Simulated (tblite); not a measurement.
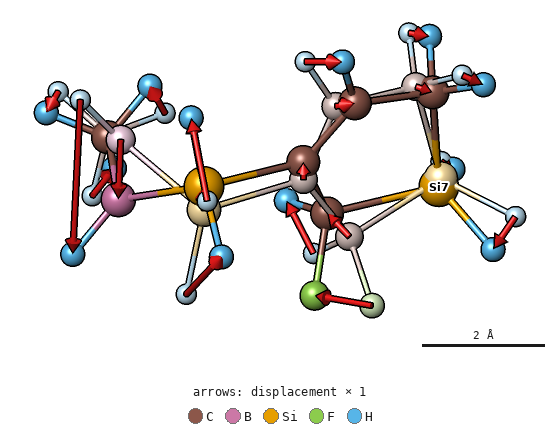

This is a relaxation of C₅H₁₂BFSi₂. The starting structure is drawn faded, the final one solid; red arrows show the displacements, at their true length. The two geometries are superimposed by the best rigid fit.

A ball-and-stick model, seen at a tilt.

Computed with tblite, GFN2-xTB geometry optimisation, gas phase. 

Which element moves most?

Hydrogen: up to 2.76 Å, against 1.15 Å for fluorine.

Describe the change and its energy.

The largest move after the best rigid fit is that of an H atom, 2.76 Å. Largest moves by element: H 2.76 Å, F 1.15 Å, B 1.05 Å, C 0.57 Å, Si 0.46 Å. Some distances before and after: C–Si 1.850 → 1.925 Å, C–Si 1.846 → 1.906 Å, B–Si 1.927 → 1.964 Å, B–C 1.600 → 1.572 Å. Bond angles that change, for instance: B–Si–H 109.6° → 117.1°, B–C–H 108.9° → 115.4°, F–C–H 110.5° → 104.2°. Among other motions, torsion angles change about B–Si by about 105°, C–Si by about 70°, B–C by about 60°. The energy falls by 0.439 eV in 224 geometry steps.

Time and hardware: the GFN2-xTB geometry optimisation behind this (21 atoms in its input) took 3.8 s of wall time on one thread of Arm Neoverse N1, with a peak memory of 0.18 GiB. The host was shared with other jobs, which can slow a run.
